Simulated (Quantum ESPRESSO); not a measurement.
# Zone-centre vibrations of LaN

LaN (space group F4̄3m, No. 216); a = 5.543 Å. Zone-centre modes computed with PBEsol in Quantum ESPRESSO (a plane-wave cutoff of 1497 eV and 8 × 8 × 8 k-points), at the computed lattice constants. Each line is drawn with a width of 8 cm⁻¹, chosen for the plot; the lines are those of transverse modes, and the longitudinal ones of polar modes lie higher.

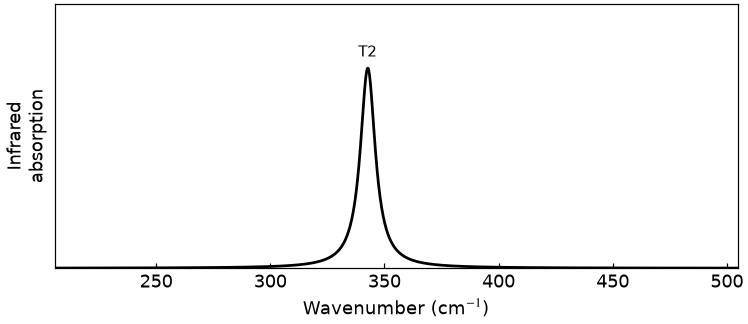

With two atoms in the primitive cell there are 3 optical modes. The two transverse ones lie at 342.7 cm⁻¹; the longitudinal one is lifted by its electric field.

This is a hypothetical crystal: its structure was drawn up for calculations, not measured.

Wall times in the study that this comes from, which may hold more runs than are used here (PBEsol, LaN, 2 atoms, k-mesh 8×8×8, cutoff 110 Ry), on shared hosts:

| program | run | hardware | wall time |
| --- | --- | --- | --- |
| Quantum ESPRESSO's pw.x | SCF | 4 MPI ranks of Arm Neoverse N1 | 53 s |
| Quantum ESPRESSO's ph.x | phonons by linear response | 4 MPI ranks of Arm Neoverse N1 | 7.8 min |
| Quantum ESPRESSO's dynmat.x | zone-centre modes, IR and Raman | 1 thread of Arm Neoverse N1 | 0.48 s |

Each time is that of one step. Some steps read the files of earlier runs, which need not all be listed here.

[This study's Quantum ESPRESSO runs used version 7.5.]
